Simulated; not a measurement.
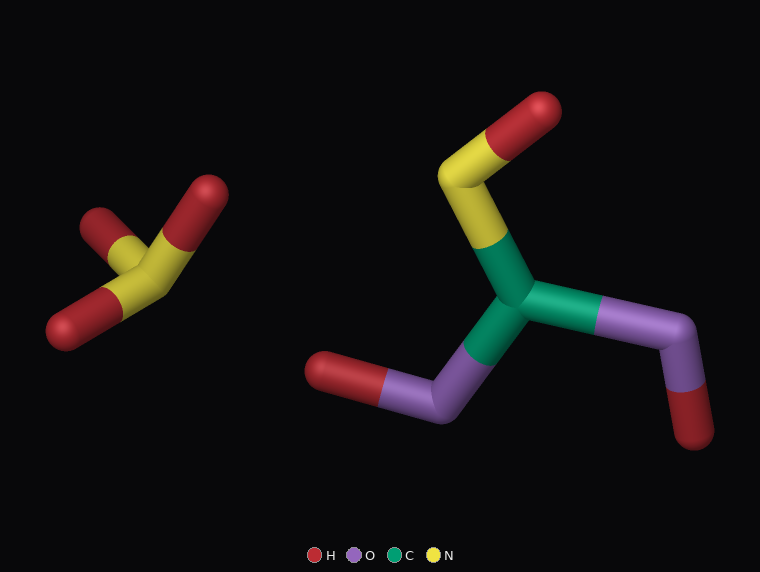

Simulated data, not a measurement (program: the program).

Every bond is drawn as one stick, whatever its order.

Q: What is the molecular formula?

A: CH6N2O2, 11 atoms: 1 carbon, 6 hydrogen, 2 nitrogen and 2 oxygen. Judged by distances it falls into 2 fragments: CH3NO2, NH3.

Q: How many atoms are distinct by symmetry?

A: 10: 1 H, 1 O, 1 C, 1 O, 1 N, 1 H, 1 N, 1 H, 1 H, 2 H.

The PBE0-D4/def2-TZVP run behind this (11 atoms in its input) took 31 s on 4 threads of Arm Neoverse V1. The host was shared, so the time is rough. The program was a development build.
